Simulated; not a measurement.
# Electron–phonon scattering in NbAlSi in the AlB2 type, part 3 of 4

Aim: how strongly do electrons couple to phonons in NbAlSi in the AlB2 type, and what resistivity does that give?

DFT PBE, scalar-relativistic, plane waves, PAW; PAW set soft_1.

So far. Step 6 (Phonons: q 3×3×3, k 6×6×9): Among the solved wavevectors the lowest mode, translations apart, is 24.1 cm⁻¹, so these are real on this k mesh. This mesh lacks the wavevector at which the coarser one was unstable. The relaxed cell has a = 4.466, c = 2.701 Å (conventional setting).

The structure was built from a prototype and need not be the compound's stable phase.

## 7. Electron–phonon run: q 3×3×3, k 6×6×9, scattering 8×8×12

Phonons, couplings and the Boltzmann equation in one run.

input.yaml reads:

```yaml
crystal:
  lattice:
    - [4.4658379947, 0.0, 0.0]
    - [-2.2329189973, 3.8675291526, 0.0]
    - [0.0, 0.0, 2.7010398581]
  atoms:
    - { symbol: Nb, position: [0.0, 0.0, 0.0] }
    - { symbol: Al, position: [0.3333333333, 0.6666666667, 0.5] }
    - { symbol: Si, position: [0.6666666667, 0.3333333333, 0.5] }
kpoints:
  mp_grid: { grid: [6, 6, 9] }
hamiltonian:
  xc: pbe
  pseudopotentials: { kind: paw, paw: { folder: soft_1 } }
scf:
  occupations: { method: methfessel_paxton, width: 0.2 }
output:
  eigenvalues: true
phonons:
  method: dfpt
  qmesh: [3, 3, 3]
  temperatures: { t_max: 1000, t_step: 50 }
  qpath:
    path:
      - [[0.0, 0.0, 0.0], [0.5, 0.0, 0.0], [0.33333333, 0.33333333, 0.0], [0.0, 0.0, 0.0], [0.0, 0.0, 0.5], [0.5, 0.0, 0.5], [0.33333333, 0.33333333, 0.5], [0.0, 0.0, 0.5]]
      - [[0.5, 0.0, 0.5], [0.5, 0.0, 0.0]]
      - [[0.33333333, 0.33333333, 0.5], [0.33333333, 0.33333333, 0.0]]
    npoints: 10
  electrical_resistivity:
    mesh: [8, 8, 12]
    temperatures: [20.0, 50.0, 77.0, 100.0, 150.0, 200.0, 300.0, 400.0, 600.0, 800.0]
  superconductivity: { mesh: [8, 8, 12] }
```

Launch:

```sh
$ dft run input.yaml --threads 4 --pin off --max-ram 12288MiB --backend cpu --events-out ev --progress --plain --runs-dir out
```

Numbers of over 12 decimals in the logs are rounded to 6 here.

What it wrote:

```text
[...]
Crystal: 3 atoms, lattice volume = 46.652 Å³
Basis set: ecut = 420 eV, 927 PW (Γ), exchange–correlation on 60×60×40 points (8 copies of the dense FFT grid, shifted against one another)
Bands: 14, of which v1, the nominal top of the filled ones, is band 10 counted from 1 (9 counted from 0)
Symmetry: 12 space group operations
k-points: 35 of 324 (time reversal used)
[...]
SCF iter   1: F=—  HF=-5726.733350 eV  |F-HF|=—  |Δ(HF+E_count)|=         —  Δρ=5.99e-2  dr2=2.47e0  ethr=3.10e-3  ⟨swp⟩=5.1  Hψ=2815  notcnv=0
[...]
SCF iter   9: F=-5726.079041 eV  HF=-5726.079041 eV  |F-HF|=1.82e-12  |Δ(HF+E_count)|=  1.45e-10  S|Δr|=    0.00e0  Δρ=1.53e-7  dr2=8.10e-12  ethr=1.00e-12  ⟨swp⟩=5.2  Hψ=1999  notcnv=0
[...]
SCF 1 converged in 9 iterations: F = -5726.079041 eV  dr2 = 8.10e-12
[...]
SCF iter   3: F=-5726.079041 eV  HF=-5726.079041 eV  |F-HF|=9.09e-13  |Δ(HF+E_count)|=  1.82e-12  S|Δr|=    0.00e0  Δρ=6.16e-8  dr2=1.09e-12  ethr=1.00e-12  ⟨swp⟩=1.0  Hψ=1120  notcnv=0
SCF 2 converged in 3 iterations: F = -5726.079041 eV  dr2 = 1.09e-12
[...]
SCF iter   1: F=—  HF=-5726.733350 eV  |F-HF|=—  |Δ(HF+E_count)|=         —  Δρ=5.99e-2  dr2=2.47e0  ethr=3.10e-3  ⟨swp⟩=5.1  Hψ=2815  notcnv=0
[...]
SCF iter   9: F=-5726.079041 eV  HF=-5726.079041 eV  |F-HF|=2.73e-12  |Δ(HF+E_count)|=  1.51e-10  S|Δr|=    0.00e0  Δρ=1.52e-7  dr2=8.06e-12  ethr=1.00e-12  ⟨swp⟩=3.0  Hψ=1246  notcnv=0
SCF 3 converged in 9 iterations: F = -5726.079041 eV  dr2 = 8.06e-12
[...]
SCF converged after 9 iterations
[...]
Free energy (F): -5726.079041 eV
[...]
Internal energy: -5726.071737 eV  (E = F + TS)
E sigma→0 (E₀):  -5726.077215 eV
Entropy (-TS):   -0.007304 eV (-2.435 meV/atom)
Fermi energy:    13.315294 eV
[...]
--- Band table (eV; the first three rows and the last of 35) ---
  k-point 0: bands = [... 6 lower, 8.4840, 10.1616, 10.5753, 13.5083, 13.5083, 16.2898, 16.2898, 17.7250]
  k-point 1: bands = [... 6 lower, 8.6998, 10.4565, 11.0067, 12.9275, 12.9275, 16.7015, 16.7015, 17.3770]
  k-point 2: bands = [... 6 lower, 9.3360, 11.1727, 11.5753, 11.8342, 11.8342, 15.4012, 16.8039, 16.8039]
  k-point 34: bands = [... 6 lower, 8.9734, 10.4080, 10.8131, 13.1788, 13.6663, 14.8529, 14.8754, 15.4505]
[...]
ASR residual: 2.552e-4 → 0.000e0 eV/Å²; symmetrization residual: 2.561e-7 eV/Å²
  ASR residual per site (eV/Å²): 2.55e-4 1.52e-5 2.89e-5
  Γ frequencies (cm⁻¹): 0.00 0.00 0.00 89.13 163.95 163.95 170.62 351.15 351.15
--- Phonons (arbitrary-q DFPT): 6 irreducible q on the 3×3×3 mesh ---
[...]
interpolated dispersion: 93 rows × 9 modes
[...]
--- Electrical resistivity: potentials and phonons of a 3×3×3 supercell ---
  scattering by harmonic phonons alone, with no dipole-dipole term; scattering by other electrons, impurities, surfaces and spin disorder is left out, and so is spin–orbit coupling
  the resistivity is that of a variational response, whose dependence on the energy is improved iteratively
  at the Fermi level of each mesh (of a tensor a third of its trace):
           mesh   spin    states/(eV spin)  plasma energy (eV)         λ      λ_tr    ħω_log (meV)
         8×8×12                     0.8748              6.6588    1.2518    1.2216          10.354
          4×4×6                     0.7058              5.6544    2.4574    1.2703           2.850
  resistivity on the deck's mesh, µΩ·cm:
     T (K)       trace/3  mesh converged            xx            yy            zz    lowest order   relaxation time
     20.00     4.5031e-2              no     4.5119e-2     4.5119e-2     4.4855e-2       3.8171e-1         5.2196e-2
     50.00      1.7510e0              no      1.7261e0      1.7261e0      1.8008e0        2.6844e0          1.8069e0
     77.00      4.6299e0              no      4.6027e0      4.6027e0      4.6843e0        5.7827e0          4.7528e0
    100.00      7.2861e0              no      7.2636e0      7.2636e0      7.3309e0        8.5747e0          7.4726e0
    150.00      1.3027e1              no      1.3019e1      1.3019e1      1.3045e1        1.4650e1          1.3357e1
    200.00      1.8590e1              no      1.8604e1      1.8604e1      1.8562e1        2.0614e1          1.9064e1
    300.00      2.9325e1              no      2.9423e1      2.9423e1      2.9130e1        3.2267e1          3.0096e1
    400.00      3.9755e1              no      3.9985e1      3.9985e1      3.9293e1        4.3700e1          4.0840e1
    600.00      6.0051e1              no      6.0630e1      6.0630e1      5.8892e1        6.6187e1          6.1827e1
    800.00      7.9743e1              no      8.0670e1      8.0671e1      7.7888e1        8.8323e1          8.2291e1
  mean free path at 20 K (of a tensor a third of its trace): 5126 nm by what each carries, 1845 by the Fermi surface alone
  Hall coefficient in a weak field at 20 K (a third of the trace): -7.357e-10 m³/C (how far it moves between the two finest meshes is not known); by each state's relaxation time: -9.572e-10 m³/C; by a constant relaxation time: -2.790e-10 m³/C
[...]
the resistivity times a path that all electrons share, by the Fermi surface of the deck's mesh alone (a third of the trace): 8.312e-16 Ω·m²
  not converged in the mesh (λ; λ_tr; the resistivity at 20 K by 118.14 %; the resistivity at 50 K by 38.81 %; the resistivity at 77 K by 35.77 %; the resistivity at 100 K by 34.66 %; the resistivity at 150 K by 34.05 %; the resistivity at 200 K by 34.34 %; the resistivity at 300 K by 35.28 %; the resistivity at 400 K by 35.20 %; the resistivity at 600 K by 33.83 %; the resistivity at 800 K by 32.41 %): between neigh [...]
  vibrations of 27 cells: unjudged by the run; compare a larger repeat
  the changes of the potential over all sites missed a rigid shift's by 0.00 % (the site terms' by 0.01 %)
--- Superconductivity: potentials and phonons of a 3×3×3 supercell ---
           mesh         λ    ħω_log (meV)  μ* declared at (meV)
         8×8×12    1.2518          10.354               16.922
          4×4×6    2.4574           2.850               10.709
  λ by the species' shares of the modes' patterns: Nb 0.8156, Al 0.1455, Si 0.2907
  with the Fermi level up to 47.1 meV (the hardest mode) off, states and modes as they are: density of states 0.8338 to 0.9232 /eV of one spin and cell, λ 1.1897 to 1.3324
  transition temperature on the deck's mesh (K), isotropic and anisotropic, restricted to the Fermi surface (FSR) and over the full bandwidth (FBW), and the last with the density of states resolved in a narrower window:
        μ*   McMillan   Allen–Dynes      iso. FSR      iso. FBW    aniso. FSR    aniso. FBW  narrow window
      0.08     12.135        13.652        14.764        14.772        15.042        15.032         15.031
      0.10     11.317        12.586        13.284        13.290        13.574        13.566         13.564
      0.12     10.504        11.568        11.875        11.879        12.179        12.171         12.170
      0.13     10.100        11.075        11.199        11.201        11.510        11.502         11.502
      0.14      9.698        10.592        10.543        10.542        10.861        10.852         10.853
      0.16      8.902         9.652         9.292         9.285         9.626         9.614          9.619
      0.20      7.348         7.875         7.048         7.028         7.420         7.401          7.415
  isotope coefficients −∂ln Tc/∂ln M under μ* = 0.13, the force constants as they are, of the isotropic transitions restricted to the Fermi surface and over the full bandwidth: Nb 0.331 and 0.332, Al 0.021 and 0.021, Si 0.098 and 0.098
  gaps at the Fermi level over the full bandwidth under μ* = 0.1, 3.392 K: 1.711 to 3.119 meV
[...]
not converged in the mesh (λ, the transition temperature): between neighbouring meshes, the two finest first, λ moves by 96.31 % and the anisotropic transition temperature over the full bandwidth at μ* = 0.13 by 17.65 %; converged means that the two finest part by at most 2.00 % and 5.00 %
  vibrations of 27 cells: unjudged by the run; compare a larger repeat
[...]
```

Run time: 9.5 min. Hardware: 4 threads of Arm Neoverse V2, shared host; peak memory 5.5 GiB.

This step gave:

- resistivity at 300 K: 29.33 μΩ cm, mean of the axes
- coupling constant λ: 1.252
- density of states at the Fermi level: 0.8748 states/eV a spin and cell
- log mean phonon energy ħω_log: 10.35 meV
- transport coupling constant λ_tr: 1.13, 1.13, 1.405 (xx, yy, zz)
- Drude plasma energy: 6.593, 6.593, 6.789 eV (xx, yy, zz)
- resistivity times mean free path: 8.742, 8.742, 7.451 × 10⁻¹⁶ Ω m² (xx, yy, zz)
- second-moment phonon energy ħω₂: 16.92 meV

Phonon-limited, linearised Boltzmann equation on a 8x8x12 mesh. Resistivity against temperature; values in μΩ cm:

| temperature (K) | along x | along z |
| --- | --- | --- |
| 20 | 0.0451 | 0.0449 |
| 50 | 1.73 | 1.80 |
| 77 | 4.60 | 4.68 |
| 100 | 7.26 | 7.33 |
| 150 | 13.0 | 13.0 |
| 200 | 18.6 | 18.6 |
| 300 | 29.4 | 29.1 |
| 400 | 40.0 | 39.3 |
| 600 | 60.6 | 58.9 |
| 800 | 80.7 | 77.9 |

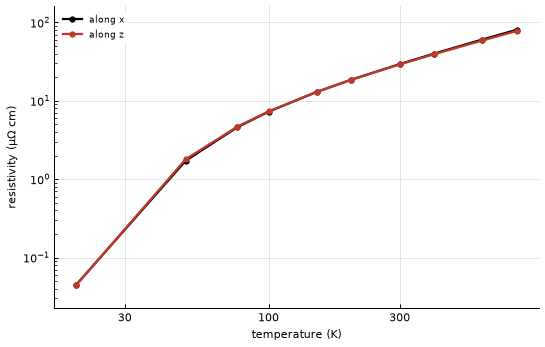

Resistivity, plotted against temperature.

The self-energy step met imaginary modes, so this run fell back to plain Fourier phonons and is not comparable with runs that kept it. Some states were left unconverged by the eigensolver. By its own test the run is not converged in the mesh. λ = 1.25 and 29.3 μΩ cm at 300 K. The run's own test puts 35 % between its two finest meshes on the component of the resistivity at 300 K that moves most, so it is not converged. By the run's own test λ moves by 96 % between its two finest scattering meshes. A coarser mesh gave an imaginary mode at a wavevector that this mesh lacks.

## 8. Resistivity: scattering mesh 12×12×20

The next rung changes the scattering mesh, which samples the Fermi surface.

input.yaml, as its differences from that of step 7:

```diff
@@ -29,4 +29,4 @@
   electrical_resistivity:
-    mesh: [8, 8, 12]
+    mesh: [12, 12, 20]
     temperatures: [20.0, 50.0, 77.0, 100.0, 150.0, 200.0, 300.0, 400.0, 600.0, 800.0]
-  superconductivity: { mesh: [8, 8, 12] }
+  superconductivity: { mesh: [12, 12, 20] }
```

What it wrote:

```text
[...]
Crystal: 3 atoms, lattice volume = 46.652 Å³
Basis set: ecut = 420 eV, 927 PW (Γ), exchange–correlation on 60×60×40 points (8 copies of the dense FFT grid, shifted against one another)
Bands: 14, of which v1, the nominal top of the filled ones, is band 10 counted from 1 (9 counted from 0)
Symmetry: 12 space group operations
k-points: 35 of 324 (time reversal used)
[...]
SCF iter   1: F=—  HF=-5726.733350 eV  |F-HF|=—  |Δ(HF+E_count)|=         —  Δρ=5.99e-2  dr2=2.47e0  ethr=3.10e-3  ⟨swp⟩=5.1  Hψ=2815  notcnv=0
[...]
SCF iter   9: F=-5726.079041 eV  HF=-5726.079041 eV  |F-HF|=1.82e-12  |Δ(HF+E_count)|=  1.45e-10  S|Δr|=    0.00e0  Δρ=1.53e-7  dr2=8.10e-12  ethr=1.00e-12  ⟨swp⟩=5.2  Hψ=1999  notcnv=0
[...]
SCF 1 converged in 9 iterations: F = -5726.079041 eV  dr2 = 8.10e-12
[...]
SCF iter   3: F=-5726.079041 eV  HF=-5726.079041 eV  |F-HF|=9.09e-13  |Δ(HF+E_count)|=  1.82e-12  S|Δr|=    0.00e0  Δρ=6.16e-8  dr2=1.09e-12  ethr=1.00e-12  ⟨swp⟩=1.0  Hψ=1120  notcnv=0
SCF 2 converged in 3 iterations: F = -5726.079041 eV  dr2 = 1.09e-12
[...]
SCF iter   1: F=—  HF=-5726.733350 eV  |F-HF|=—  |Δ(HF+E_count)|=         —  Δρ=5.99e-2  dr2=2.47e0  ethr=3.10e-3  ⟨swp⟩=5.1  Hψ=2815  notcnv=0
[...]
SCF iter   9: F=-5726.079041 eV  HF=-5726.079041 eV  |F-HF|=2.73e-12  |Δ(HF+E_count)|=  1.51e-10  S|Δr|=    0.00e0  Δρ=1.52e-7  dr2=8.06e-12  ethr=1.00e-12  ⟨swp⟩=3.0  Hψ=1246  notcnv=0
SCF 3 converged in 9 iterations: F = -5726.079041 eV  dr2 = 8.06e-12
[...]
SCF converged after 9 iterations
[...]
Free energy (F): -5726.079041 eV
[...]
Internal energy: -5726.071737 eV  (E = F + TS)
E sigma→0 (E₀):  -5726.077215 eV
Entropy (-TS):   -0.007304 eV (-2.435 meV/atom)
Fermi energy:    13.315294 eV
[...]
--- Band table (eV; the first three rows and the last of 35) ---
  k-point 0: bands = [... 6 lower, 8.4840, 10.1616, 10.5753, 13.5083, 13.5083, 16.2898, 16.2898, 17.7250]
  k-point 1: bands = [... 6 lower, 8.6998, 10.4565, 11.0067, 12.9275, 12.9275, 16.7015, 16.7015, 17.3770]
  k-point 2: bands = [... 6 lower, 9.3360, 11.1727, 11.5753, 11.8342, 11.8342, 15.4012, 16.8039, 16.8039]
  k-point 34: bands = [... 6 lower, 8.9734, 10.4080, 10.8131, 13.1788, 13.6663, 14.8529, 14.8754, 15.4505]
[...]
ASR residual: 2.552e-4 → 0.000e0 eV/Å²; symmetrization residual: 2.561e-7 eV/Å²
  ASR residual per site (eV/Å²): 2.55e-4 1.52e-5 2.89e-5
  Γ frequencies (cm⁻¹): 0.00 0.00 0.00 89.13 163.95 163.95 170.62 351.15 351.15
--- Phonons (arbitrary-q DFPT): 6 irreducible q on the 3×3×3 mesh ---
[...]
interpolated dispersion: 93 rows × 9 modes
[...]
--- Electrical resistivity: potentials and phonons of a 3×3×3 supercell ---
[...]
at the Fermi level of each mesh (of a tensor a third of its trace):
[...]
12×12×20                     0.9111              6.5356    1.2548    1.2277          11.815
         6×6×10                     0.7222              6.0353    0.9708    0.9903          12.282
          3×3×5                     0.5044              5.8290    0.9762    1.0794           7.704
  resistivity on the deck's mesh, µΩ·cm:
[...]
20.00     4.8635e-2              no     4.4261e-2     4.4261e-2     5.7383e-2       2.9957e-1         5.4865e-2
     50.00      1.8348e0              no      1.7567e0      1.7567e0      1.9911e0        2.6898e0          1.8673e0
     77.00      4.8731e0              no      4.7327e0      4.7327e0      5.1540e0        5.9334e0          4.9582e0
    100.00      7.6806e0              no      7.4980e0      7.4980e0      8.0459e0        8.8526e0          7.8214e0
    150.00      1.3746e1              no      1.3487e1      1.3487e1      1.4263e1        1.5189e1          1.4018e1
    200.00      1.9616e1              no      1.9292e1      1.9292e1      2.0264e1        2.1392e1          2.0018e1
    300.00      3.0930e1              no      3.0479e1      3.0479e1      3.1832e1        3.3479e1          3.1578e1
    400.00      4.1875e1              no      4.1282e1      4.1282e1      4.3062e1        4.5283e1          4.2760e1
    600.00      6.2964e1              no      6.2015e1      6.2015e1      6.4862e1        6.8319e1          6.4324e1
    800.00      8.3209e1              no      8.1833e1      8.1833e1      8.5960e1        9.0823e1          8.5068e1
[...]
vibrations of 27 cells: unjudged by the run; compare a larger repeat
[...]
--- Superconductivity: potentials and phonons of a 3×3×3 supercell ---
           mesh         λ    ħω_log (meV)  μ* declared at (meV)
       12×12×20    1.2548          11.815               17.314
         6×6×10    0.9708          12.282               17.714
          3×3×5    0.9762           7.704               14.749
  λ by the species' shares of the modes' patterns: Nb 0.7936, Al 0.1510, Si 0.3102
[...]
0.08     13.884        15.554        15.909        15.926        16.191        16.193         16.191
      0.10     12.950        14.352        14.411        14.430        14.711        14.716         14.713
      0.12     12.022        13.201        12.983        13.000        13.303        13.307         13.305
      0.13     11.561        12.643        12.296        12.311        12.626        12.629         12.629
      0.14     11.103        12.095        11.627        11.639        11.969        11.970         11.971
      0.16     10.193        11.028        10.347        10.350        10.714        10.709         10.715
      0.20      8.420         9.008         8.023         8.006         8.453         8.431          8.450
[...]
vibrations of 27 cells: unjudged by the run; compare a larger repeat
[...]
```

It took 11 min on 4 threads; peak memory 5.5 GiB; 42 min of CPU time.

Numbers from this step:

| Property | Result |
| --- | --- |
| resistivity at 300 K | 30.93 μΩ cm, mean of the axes |
| coupling constant λ | 1.255 |
| density of states at the Fermi level | 0.9111 states/eV a spin and cell |
| log mean phonon energy ħω_log | 11.81 meV |
| transport coupling constant λ_tr | 1.144, 1.144, 1.395 (xx, yy, zz) |
| Drude plasma energy | 6.525, 6.525, 6.557 eV (xx, yy, zz) |
| resistivity times mean free path | 8.607, 8.607, 7.362 × 10⁻¹⁶ Ω m² (xx, yy, zz) |
| second-moment phonon energy ħω₂ | 17.31 meV |

Solved on the 3×3×3 mesh alone; all other wavevectors are interpolated. The phonon branches at the labelled points (cm⁻¹):

```
    point  branch 1  branch 2  branch 3  branch 4  branch 5  branch 6  branch 7  branch 8  branch 9
        Γ         0         0         0        89       164       164       171       351       351
        M        61        77       100       140       158       174       250       337       373
        K        86       106       129       130       134       153       291       320       381
        Γ         0         0         0        89       164       164       171       351       351
        A       107       107       183       183       206       236       337       352       352
        L       123       128       175       223       247       256       330       340       349
        H       109       136       178       225       234       271       295       339       360
        A       107       107       183       183       206       236       337       352       352
jump to L       123       128       175       223       247       256       330       340       349
        M        61        77       100       140       158       174       250       337       373
jump to H       109       136       178       225       234       271       295       339       360
        K        86       106       129       130       134       153       291       320       381
```

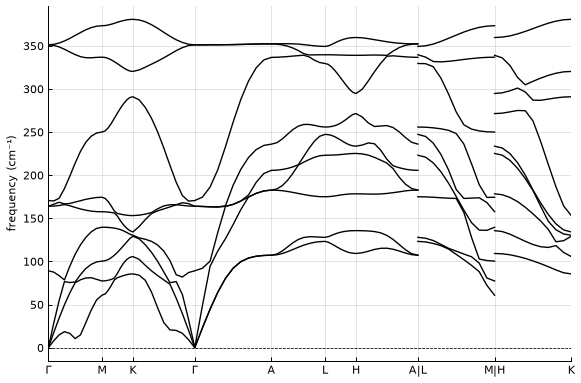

Phonon branches along the path.

The Eliashberg function α²F has structure finer than the step of the table below, so its rows give means over 5 meV, whole bins alone (the curve runs from 0.184 to 47.0 meV). Peaks (meV: height): α²F 13.8: 1.09, 20.8: 0.553, 41.5: 0.309, 44.1: 0.234; α²F tr 14.2: 1.13, 20.8: 0.58, 41.5: 0.269.

The Eliashberg function α²F by phonon energy; means over each step:

```csv
phonon energy (meV),α²F,α²F tr
5,0.0925,0.0789
10,0.290,0.283
15,0.652,0.667
20,0.270,0.285
25,0.175,0.189
30,0.122,0.122
35,0.0332,0.0350
40,0.117,0.113
```

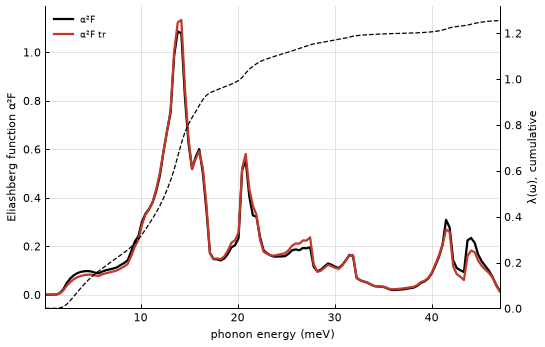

Eliashberg function α²F against phonon energy. The dashed line is the running λ.

Phonon-limited, linearised Boltzmann equation on a 12x12x20 mesh. Resistivity against temperature; values in μΩ cm:

```
temperature (K)  along x  along z
             20   0.0443   0.0574
             50     1.76     1.99
             77     4.73     5.15
            100     7.50     8.05
            150     13.5     14.3
            200     19.3     20.3
            300     30.5     31.8
            400     41.3     43.1
            600     62.0     64.9
            800     81.8     86.0
```

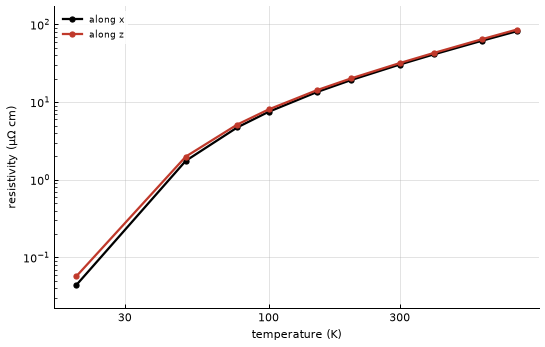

Resistivity against temperature.

Resistivity, by row:

```
T (K)  ρ_xx (μΩ cm)     ρ_yy     ρ_zz  ρ by Ziman's lowest order, mean  ρ by relaxation times, mean  within 2 % of the coarser mesh
   20       0.04426  0.04426  0.05738                           0.2996                      0.05487                              no
   50         1.757    1.757    1.991                             2.69                        1.867                              no
   77         4.733    4.733    5.154                            5.933                        4.958                              no
  100         7.498    7.498    8.046                            8.853                        7.821                              no
  150         13.49    13.49    14.26                            15.19                        14.02                              no
  200         19.29    19.29    20.26                            21.39                        20.02                              no
  300         30.48    30.48    31.83                            33.48                        31.58                              no
  400         41.28    41.28    43.06                            45.28                        42.76                              no
  600         62.01    62.01    64.86                            68.32                        64.32                              no
  800         81.83    81.83    85.96                            90.82                        85.07                              no
```

(Part 3 of 4 ends here.)

[Logs are printed without paths, hosts, clocks, repeated set-up lines and the standing remarks that a program may print on its own settings, such as how far it seeks lower states.]

[Hosts, paths, dates, database ids (printed as entryN), source tags and the programs' standing remarks are cut or masked in the printed files.]
